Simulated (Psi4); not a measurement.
**A workflow on CHClFNOSi (SMILES O=C=N[SiH](F)Cl)**

We compute a series of 17 runs (B3LYP-D3(BJ)/def2-SVP, UB3LYP-D3(BJ)/def2-SVP) of CHClFNOSi and its partners. 

Program for the calculation: Psi4 1.11.

### 1 The structure to begin with

CHClFNOSi has 7 atoms, charge 0, and is taken as a singlet. As SMILES, `O=C=N[SiH](F)Cl`. Geometry: relaxed at PBE0-D4/def2-TZVP. This is one conformer, not always the lowest.

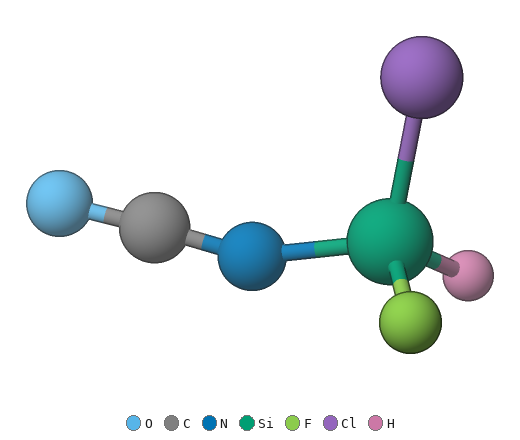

Viewed from a chosen angle; oxygen blue, carbon grey, nitrogen blue, silicon teal, fluorine green, chlorine purple, hydrogen pink.

### 2 The energy at B3LYP-D3(BJ)/def2-SVP (density fitting) (run 1)

Contents of calc.inp:

```
memory 1600 mb

molecule mol {
  0 1
  O      0.815200    -2.357500     1.658700
  C      0.512200    -1.559700     0.874600
  N      0.199300    -0.771000     0.028300
  Si    -0.274200     0.722000    -0.596700
  F      0.917700     1.292700    -1.464400
  Cl    -0.652900     2.033600     0.904000
  H     -1.456100     0.571700    -1.450200
  symmetry c1
}

set globals {
  basis def2-SVP
  reference rks
}

energy("b3lyp-d3bj")
```

On the command line:

```sh
$ psi4 -n 1 calc.inp calc.out
```

calc.out, shortened:

```text
[...]
  Running in c1 symmetry.
[...]
  Nuclear repulsion =  337.961761525461839
[...]
  Multiplicity = 1
[...]
  Nalpha       = 31
  Nbeta        = 31
[...]
    Number of basis functions: 97
[...]
   @DF-RKS iter   1: -1017.73804297530239   -1.21106e-01   8.10451e-03 DIIS/ADIIS
[...]
   @DF-RKS iter   9: -1017.97520789139389   -4.73951e-08   7.70514e-07 DIIS
[...]
    Orbital Energies [Eh]
    ---------------------
    Doubly Occupied:
       1A   -101.515699     2A    -66.227532     3A    -24.698993
       4A    -19.206082     5A    -14.361624     6A    -10.353624
       7A     -9.472445     8A     -7.238629     9A     -7.232598
      10A     -7.232460    11A     -5.385767    12A     -3.749668
      13A     -3.748930    14A     -3.745787    15A     -1.191687
      16A     -1.123694    17A     -0.954925    18A     -0.848882
      19A     -0.647140    20A     -0.534876    21A     -0.518721
      22A     -0.497591    23A     -0.494500    24A     -0.473439
      25A     -0.470141    26A     -0.435090    27A     -0.396984
      28A     -0.359109    29A     -0.344775    30A     -0.332931
      31A     -0.328417
[...]
  @DF-RKS Final Energy: -1017.97520789139389
   => Energetics <=
    Nuclear Repulsion Energy =            337.9617615254618386
    One-Electron Energy =               -2076.9233861061275093
    Two-Electron Energy =                 786.3893033702711364
    DFT Exchange-Correlation Energy =     -65.3912135018894247
    Empirical Dispersion Energy =          -0.0116731791100655
    VV10 Nonlocal Energy =                  0.0000000000000000
    Total Energy =                      -1017.9752078913938931
[...]
 Multipole Moments:
 ------------------------------------------------------------------------------------
     Multipole            Electronic (a.u.)      Nuclear  (a.u.)        Total (a.u.)
 ------------------------------------------------------------------------------------
 L = 1.  Multiply by 2.5417464519 to convert [e a0] to [Debye]
 Dipole X            :          1.1725355           -1.5822631           -0.4097276
 Dipole Y            :          2.1919670           -2.1848610            0.0071060
 Dipole Z            :          0.4358778           -0.6451026           -0.2092247
 Magnitude           :                                                    0.4601111
[...]
```

Run time: 9.9 s. Hardware: 1 thread of Intel Xeon Platinum 8259CL at 2.50GHz (Skylake/Cascade Lake), shared host; peak memory 0.56 GiB.

### 3 The distorted shape: the energy at B3LYP-D3(BJ)/def2-SVP (density fitting) (run 2)

Contents of input.dat:

```
memory 1.6 GB

molecule system {
  0 1
  O      0.993955    -2.271909     1.528567
  C      0.690955    -1.474109     0.744467
  N      0.378055    -0.685409    -0.101833
  Si    -0.095445     0.807591    -0.726833
  F      0.917700     1.292700    -1.464400
  Cl    -0.474145     2.119191     0.773867
  H     -1.277345     0.657291    -1.580333
  symmetry c1
}

set basis def2-SVP

energy("b3lyp-d3bj")
```

On the command line:

```sh
$ psi4 input.dat output.dat -n 1
```

output.dat, shortened:

```text
[...]
  Running in c1 symmetry.
[...]
  Nuclear repulsion =  348.861166540646479
[...]
  Multiplicity = 1
[...]
  Nalpha       = 31
  Nbeta        = 31
[...]
    Number of basis functions: 97
[...]
   @DF-RKS iter   1: -1017.64331777100995    2.28519e-01   8.44110e-03 ADIIS/DIIS
[...]
   @DF-RKS iter   9: -1017.89606755685429   -5.27150e-08   5.52789e-07 DIIS
[...]
    Orbital Energies [Eh]
    ---------------------
    Doubly Occupied:
       1A   -101.505004     2A    -66.202043     3A    -24.729313
       4A    -19.199590     5A    -14.352693     6A    -10.346431
       7A     -9.462072     8A     -7.228022     9A     -7.222281
      10A     -7.222228    11A     -5.375359    12A     -3.742162
      13A     -3.735983    14A     -3.732874    15A     -1.292761
      16A     -1.117659    17A     -0.947417    18A     -0.840124
      19A     -0.648080    20A     -0.581082    21A     -0.550749
      22A     -0.537566    23A     -0.515544    24A     -0.485329
      25A     -0.483094    26A     -0.441985    27A     -0.390279
      28A     -0.352057    29A     -0.336763    30A     -0.326007
      31A     -0.321372
[...]
  @DF-RKS Final Energy: -1017.89606755685429
   => Energetics <=
    Nuclear Repulsion Energy =            348.8611665406464795
    One-Electron Energy =               -2098.2824685751165816
    Two-Electron Energy =                 797.0444609521057373
    DFT Exchange-Correlation Energy =     -65.5074266313382765
    Empirical Dispersion Energy =          -0.0117998431517677
    VV10 Nonlocal Energy =                  0.0000000000000000
    Total Energy =                      -1017.8960675568542911
[...]
 Multipole Moments:
 ------------------------------------------------------------------------------------
     Multipole            Electronic (a.u.)      Nuclear  (a.u.)        Total (a.u.)
 ------------------------------------------------------------------------------------
 L = 1.  Multiply by 2.5417464519 to convert [e a0] to [Debye]
 Dipole X            :          1.3147086           -1.4380304           -0.1233218
 Dipole Y            :          2.2693968           -2.1157999            0.1535969
 Dipole Z            :          0.2814718           -0.7501034           -0.4686316
 Magnitude           :                                                    0.5083462
[...]
```

It took 11 s on 1 thread of Intel Xeon Platinum 8259CL at 2.50GHz (Skylake/Cascade Lake), shared host; peak memory 0.57 GiB.

Runs 3 to 14 aren't shown in full; the table further down has their settings and results.

### 4 The F atom: a single-point energy at UB3LYP-D3(BJ)/def2-SVP (density fitting) (run 15)

Contents of f.sdf:

```

     RDKit          3D

  1  0  0  0  0  0  0  0  0  0999 V2000
    0.9177    1.2927   -1.4644 F   0  0  0  0  0  0  0  0  0  0  0  0
M  END
$$$$
```

Contents of job.py:

```python
import psi4
from rdkit import Chem

psi4.set_memory('1600 MB')
psi4.set_num_threads(1)
psi4.core.set_output_file('psi4.out', False)

rd = Chem.SDMolSupplier('f.sdf', removeHs=False, sanitize=False)[0]
xyz = rd.GetConformer().GetPositions()
atoms = '\n'.join(f'{a.GetSymbol()} {x:.4f} {y:.4f} {z:.4f}' for a, (x, y, z) in zip(rd.GetAtoms(), xyz))
geom = psi4.geometry('0 2\n' + atoms + '\nsymmetry c1')

options = {'basis': 'def2-SVP', 'reference': 'uks'}
psi4.set_options(options)

result, w = psi4.energy("b3lyp-d3bj", return_wfn=True)
print(f'total energy {result:.8f} hartree = {result * 27.211386:.5f} eV')
```

Run the same way, it converges to -99.64048 Eh (log not shown).

Run 16 isn't shown in full; the table further down has it.

(Part 1 of 2 ends here.)
